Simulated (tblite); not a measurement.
Run report: GeF₄, energy and gradient calculation

System: GeF₄.
Method: IPEA1-xTB, U-SCC (tblite 0.8.0).

The geometry comes from this level: GFN2-xTB.

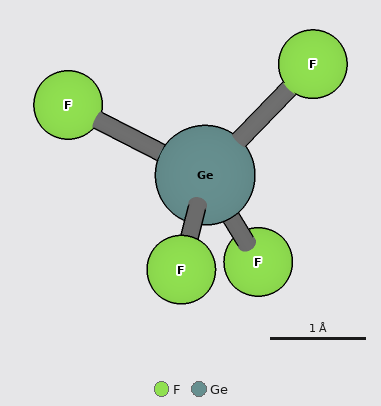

The structure as given in the input (ball-and-stick view, seen at a tilt). Sticks mark near contacts.

Input file (script.py)
```python
import json
import numpy as np
from tblite.interface import Calculator

symbols = ["F", "Ge", "F", "F", "F"]
numbers = np.array([9, 32, 9, 9, 9])
positions = np.array([
    [-0.445650, 0.094790, 1.609200],
    [0.000290, 0.000080, 0.000400],
    [1.262460, -1.085410, -0.160740],
    [-1.300340, -0.518920, -0.916670],
    [0.483230, 1.509470, -0.532190],
]) / 0.529177210903  # angstrom to bohr

calc = Calculator("IPEA1-xTB", numbers, positions, charge=0, uhf=0)
calc.set("accuracy", 0.1)
calc.add("spin-polarization", 1.0)
sp = calc.singlepoint()

print(f"Energy: {sp.get('energy') * 627.5095:.8f} kcal/mol")
eps = np.atleast_2d(sp.get("orbital-energies")) * 27.211386
occ = np.atleast_2d(sp.get("orbital-occupations"))
filled = occ.sum(axis=0) if eps.shape[0] == 1 else occ[0]
homo = np.nonzero(filled > 0.5)[0].max()
print("  MO   occupation   energy/eV")
for i in range(max(0, homo - 4), min(eps.shape[1], homo + 5)):
    print(f"{i + 1:4d} {filled[i]:10.4f} {eps[0, i]:12.4f}")
mu = sp.get("dipole") * 2.541746
print(f"|mu|: {np.linalg.norm(mu):.4f} D, components " + " ".join(f"{c:.4f}" for c in mu))
q = sp.get("charges")
g = sp.get("gradient")
print("atom     charge      dE/dx        dE/dy        dE/dz   (Eh/bohr)")
for i, s in enumerate(symbols):
    print(f"{s:<2}{i + 1:<3} {q[i]:9.4f} {g[i, 0]:12.7f} {g[i, 1]:12.7f} {g[i, 2]:12.7f}")
print(f"gradient norm {np.linalg.norm(g):.6f} Eh/bohr")
out = {k: np.asarray(sp.get(k)).tolist() for k in ("energy", "gradient", "charges", "dipole", "orbital-energies", "orbital-occupations")}
out.update(symbols=symbols, positions=(positions * 0.529177210903).tolist())
json.dump(out, open("results.json", "w"))
```

Run on 1 thread of Intel Xeon @ 2.50GHz (Skylake/Cascade Lake), 189 GiB of memory available, shared host.

Launched with:
```bash
python script.py
```

Log
```
------------------------------------------------------------
  cycle        total energy    energy error   density error
------------------------------------------------------------
      1     -23.21020325378  -2.3243010E+01   3.9895344E-01
      2     -21.97239755724   1.2378057E+00   5.4391301E-01
      3     -23.68005473139  -1.7076572E+00   1.9678272E-01
      4     -23.87029782259  -1.9024309E-01   1.3615961E-02
      5     -23.86474295256   5.5548700E-03   2.1845712E-02
      6     -23.87060458547  -5.8616329E-03   4.9004158E-03
      7     -23.87063605196  -3.1466493E-05   4.1684728E-03
      8     -23.87074599938  -1.0994742E-04   3.9055361E-04
      9     -23.87074630069  -3.0131221E-07   1.0211196E-05
     10     -23.87074630113  -4.3334936E-10   1.3522707E-07
------------------------------------------------------------

 total:                                   0.012 sec
Energy: -14979.12007605 kcal/mol
  MO   occupation   energy/eV
  12     1.0000     -16.1695
  13     1.0000     -16.1687
  14     1.0000     -16.1415
  15     1.0000     -16.1408
  16     1.0000     -16.1384
  17     0.0000      -7.5374
  18     0.0000      -4.8931
  19     0.0000      -4.3156
  20     0.0000      -4.2980
|mu|: 0.0106 D, components 0.0067 0.0036 0.0073
atom     charge      dE/dx        dE/dy        dE/dz   (Eh/bohr)
F 1     -0.0985   -0.0005982    0.0002006    0.0029404
Ge2      0.3948    0.0004151    0.0003391    0.0003545
F 3     -0.0987    0.0022924   -0.0021437   -0.0001854
F 4     -0.0992   -0.0027472   -0.0010451   -0.0021837
F 5     -0.0985    0.0006378    0.0026491   -0.0009257
gradient norm 0.006406 Eh/bohr
```

Results in brief

```tsv
quantity	value
outcome	converged
total energy	−23.870746 hartree
basis functions	29
largest force	0.188 eV/Å
HOMO	−16.14 eV
LUMO	−7.54 eV
dipole moment	0.01 D
peak memory	0.067 GiB
```

The tblite run behind this (5 atoms in its input) took 0.39 s of wall time on one thread of Intel Xeon at 2.5 GHz (Skylake/Cascade Lake). The machine was shared, so the time is rough.
